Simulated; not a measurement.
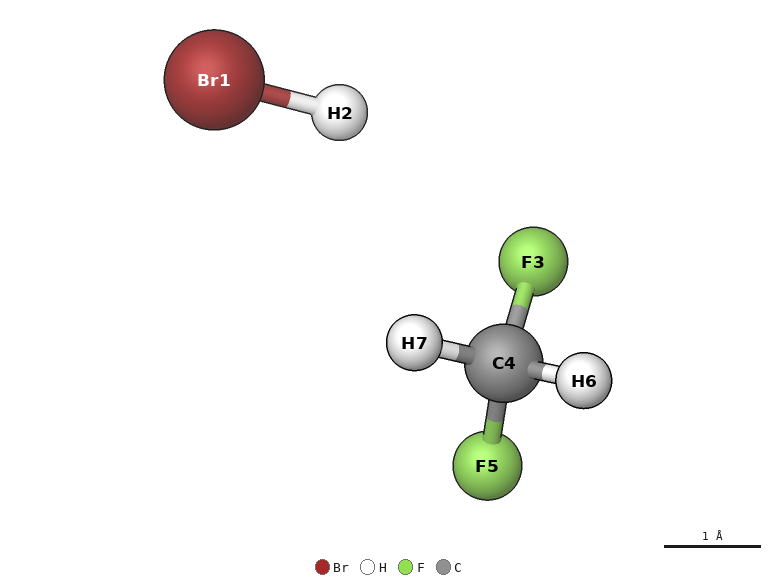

Source: calculation with the program.

Geometry: a pair of rigid molecules at a changed separation.

**Describe the coordination of atom 4.**

C4 has 4 neighbours (F3 at 1.36, F5 at 1.35, H6 at 1.09, H7 at 1.09 Å); the arrangement is tetrahedral.

**Which bond is the longest?**

Br1–H2, 1.424 Å.

Timing: the PBE-D4/def2-TZVPPD run behind this (7 atoms in its input) took 2.2 s (wall time) on 4 threads of AMD EPYC 7R43. The host was shared, so the time is rough. The program was a development build.
